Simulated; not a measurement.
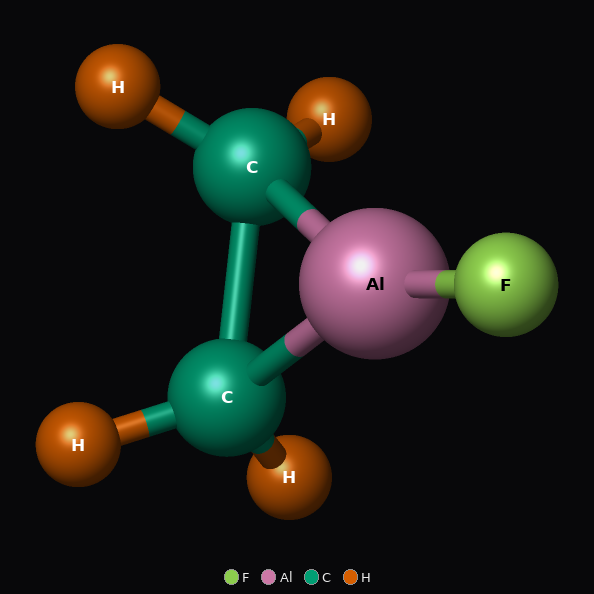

Computed geometry: PBE-D4/def2-SVP optimisation. No frequency run is at hand to confirm it as a minimum. Level of theory: RKS PBE-D4/def2-SVP.

What is the dispersion correction?

Answer. −11.7 kJ/mol.

Give the dipole moment at this level.

Answer. 0.70 D.

Run time: the run behind this (8 atoms in its input) took 80 s of wall time on 2 threads of Arm Neoverse V1. The host was shared, so the time is rough. The program was a development build.
